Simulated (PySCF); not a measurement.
# One shape, several levels: SiHOF3 (sif3oh)

Aim: a comparison of 6 runs (BLYP/STO-3G, BLYP/3-21G, BLYP/6-31G, BLYP/6-31G*, BLYP/6-31G**, BLYP/6-311G**) of SiHOF3 (sif3oh). 

The calculation is run with PySCF 2.14.0.

## (1) The molecule

SiHOF3 has 6 atoms, charge 0, and is taken as a singlet. SMILES: `O[Si](F)(F)F`. The coordinates come from a PBE0-D4/def2-TZVP relaxation.

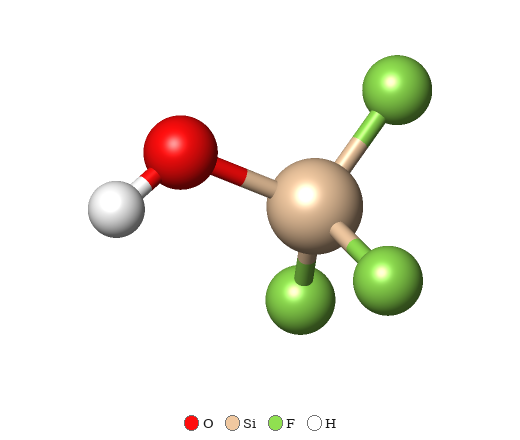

Viewed from a chosen angle; oxygen red, silicon light orange, fluorine green, hydrogen white.

## (2) The energy at BLYP/STO-3G (run 1)

Contents of run.py:

```python
from pyscf import gto, dft

mol = gto.M(
    atom='''
O     -0.415362     1.004767     2.121029
Si     0.411771    -0.176500    -0.545564
F     -1.207724     0.877400    -2.802275
F      0.142863    -3.134489    -0.606035
F      3.247494     0.531202    -0.996642
H     -2.099486     0.776488     2.741993
''',
    basis='sto-3g',
    unit='bohr',
    max_memory=1860,
    charge=0,
    verbose=3,
    spin=0,
)

mf = dft.RKS(mol)
mf.xc = 'blyp'
mf.grids.level = 4
mf.conv_tol = 1e-10
mf.kernel()
if not mf.converged:
    mf = mf.newton().run(mf.mo_coeff, mf.mo_occ)

e_tot = mf.e_tot
print('E = %.10f Eh' % e_tot)
```

Command:

```console
OMP_NUM_THREADS=1 python run.py
```

The log of the run:

```text
converged SCF energy = -655.97735182621
E = -655.9773518262 Eh
```

Run time: 3.6 s. Hardware: 1 thread of Arm Neoverse V2, shared host; peak memory 0.24 GiB.

## (3) A single-point energy at BLYP/3-21G (run 2)

Contents of run.py:

```python
# O[Si](F)(F)F
from pyscf import gto, dft

molecule = gto.M(
    atom='''
O     -0.219800     0.531700     1.122400
Si     0.217900    -0.093400    -0.288700
F     -0.639100     0.464300    -1.482900
F      0.075600    -1.658700    -0.320700
F      1.718500     0.281100    -0.527400
H     -1.111000     0.410900     1.451000
''',
    max_memory=1860,
    basis='3-21g',
    verbose=4,
    spin=0,
)

ks = dft.RKS(molecule)
ks.xc = 'blyp'
ks.grids.level = 4
ks.conv_tol = 1e-10
ks.kernel()
if not ks.converged:
    ks = ks.newton().run(ks.mo_coeff, ks.mo_occ)

e_tot = ks.e_tot
print('E = %.10f Eh' % e_tot)
```

Command:

```console
OMP_NUM_THREADS=1 python run.py
```

The log of the run:

```text
PySCF version 2.14.0

[... 76 lines left out ...]
converged SCF energy = -661.392118145797
E = -661.3921181458 Eh
```

Wall time 5.7 s (1 thread of Arm Neoverse V2, shared host); peak memory 0.29 GiB.

Runs 3 to 4 aren't shown in full; the table further down has their settings and results.

## (4) A single-point energy at BLYP/6-31G(d,p) (spherical functions) (run 5)

Contents of input.py:

```python
from pyscf import gto, dft

mol = gto.M(
    atom='''
O     -0.415362     1.004767     2.121029
Si     0.411771    -0.176500    -0.545564
F     -1.207724     0.877400    -2.802275
F      0.142863    -3.134489    -0.606035
F      3.247494     0.531202    -0.996642
H     -2.099486     0.776488     2.741993
''',
    max_memory=1860,
    verbose=4,
    spin=0,
    charge=0,
    unit='bohr',
    basis='6-31g**',
)

mf = dft.RKS(mol, xc='blyp')
mf.grids.level = 4
mf.conv_tol = 1e-10
mf.kernel()
if not mf.converged:
    mf = mf.newton().run(mf.mo_coeff, mf.mo_occ)

energy = mf.e_tot
print('E = %.10f Eh' % energy)
```

Command:

```console
OMP_NUM_THREADS=1 python input.py
```

The log of the run:

```text
PySCF version 2.14.0

[... 76 lines left out ...]
converged SCF energy = -665.008458895481
E = -665.0084588955 Eh
```

Run time: 9.6 s. Hardware: 1 thread of Arm Neoverse V2, shared host; peak memory 0.39 GiB.

## (5) The energy at BLYP/6-311G(d,p) (run 6)

Contents of job.py:

```python
from pyscf import gto, dft

mol = gto.M(
    atom='''
O     -0.415362     1.004767     2.121029
Si     0.411771    -0.176500    -0.545564
F     -1.207724     0.877400    -2.802275
F      0.142863    -3.134489    -0.606035
F      3.247494     0.531202    -0.996642
H     -2.099486     0.776488     2.741993
''',
    charge=0,
    max_memory=1860,
    unit='bohr',
    basis='6-311g**',
    verbose=3,
)

myscf = dft.RKS(mol, xc='blyp')
myscf.grids.level = 4
myscf.conv_tol = 1e-10
myscf.kernel()
if not myscf.converged:
    myscf = myscf.newton().run(myscf.mo_coeff, myscf.mo_occ)

e_tot = myscf.e_tot
print(f'total energy: {e_tot:.8f} hartree')
```

Command:

```console
OMP_NUM_THREADS=1 python job.py
```

The log of the run:

```text
converged SCF energy = -665.16744859656
total energy: -665.16744860 hartree
```

It took 14 s on 1 thread of Arm Neoverse V2, shared host; peak memory 0.53 GiB.

## (6) All runs side by side

| run | level | energy (Eh) | dipole moment (D) | HOMO energy (eV) | LUMO energy (eV) | wall time |
| --- | --- | --- | --- | --- | --- | --- |
| 1 | BLYP/STO-3G | -655.977352 | 1.29 | -2.58 | 5.73 | 3.6 s |
| 2 | BLYP/3-21G | -661.392118 | 2.46 | -7.79 | -0.13 | 5.7 s |
| 3 | BLYP/6-31G | -664.821175 | 2.63 | -8.73 | -1.16 | 6.3 s |
| 4 | BLYP/6-31G* (spherical functions) | -665.002140 | 2.15 | -8.18 | -0.21 | 9.3 s |
| 5 | BLYP/6-31G** (spherical functions) | -665.008459 | 2.14 | -8.19 | -0.19 | 9.6 s |
| 6 | BLYP/6-311G** | -665.167449 | 2.27 | -8.55 | -0.65 | 14 s |

## (7) What came out

```
            quantity          value
 run 6: total energy  -665.16745 Eh
run 6: dipole moment         2.27 D
  run 6: HOMO energy       -8.55 eV
  run 6: LUMO energy       -0.65 eV
run 6: HOMO–LUMO gap        7.90 eV
```

What this shows: The dipole moment (its size) runs from 1.29 D (BLYP/STO-3G) to 2.63 D (BLYP/6-31G). The HOMO–LUMO gap runs from 7.57 eV (BLYP/6-31G) to 8.31 eV (BLYP/STO-3G). In run 1 the basis is minimal, so the values are rough. All runs together took 48 s, the longest 14 s.
